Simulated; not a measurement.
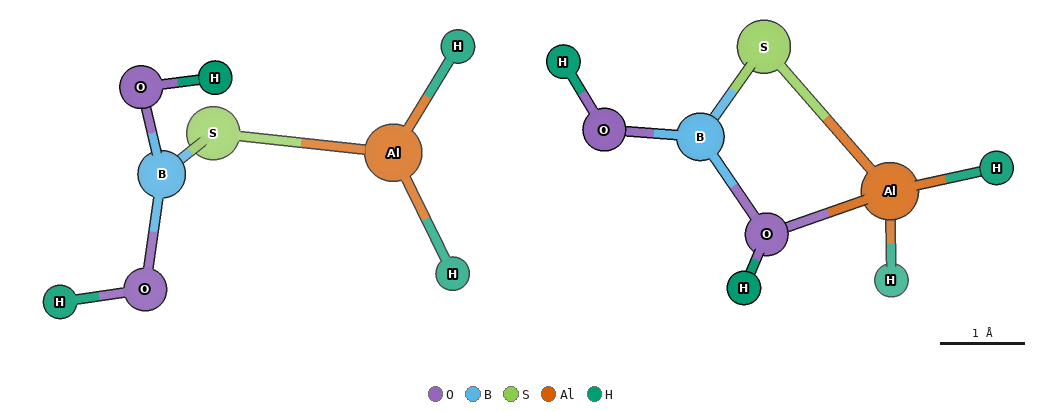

Two geometries of AlBH₄SO₂ (coarse preliminary run), drawn at one scale. One is the start of a relaxation, the other its converged end. The picture is a ball-and-stick view, seen at a tilt.

All numbers below come from RKS PBE-D4/def2-SVP. Settings: force threshold 0.03 eV/Å; at most 200 steps.

### Which one is relaxed?

The right one is the relaxed one. The start comes from a force field. An H atom moves most after the best rigid fit: 2.26 Å. Largest moves by element: H 2.26 Å, O 1.39 Å, S 1.22 Å, Al 0.57 Å, B 0.51 Å. Near-neighbour distances that change, for instance: Al–O 3.727 → 2.000 Å, H–O 1.069 → 0.975 Å, B–O 1.441 → 1.361 Å, Al–S 2.242 → 2.313 Å. New bonds form, among them: Al–O (3.73 → 2.00 Å). Among the angles between lasting bonds that change: B–O–H 101.5° → 119.7°, B–S–Al 94.7° → 76.5°, O–B–S 117.7° → 132.6°. Among other motions, groups turn about B–O by about 95°, B–O by about 90°, B–S by about 85°. After 25 accepted moves (28 points after the start) the energy has fallen by 2.384 eV. The largest force component goes from 2.6 to 0.0097 eV/Å. The line search rejected the trial steps at points 17, 20, 25 of the run, counted from 0. The forces were under the threshold at step 21 (counted from 0), but the run went on from there. Cost: 33 s on 4 threads of Intel Xeon @ 2.80GHz, with other jobs on the host.
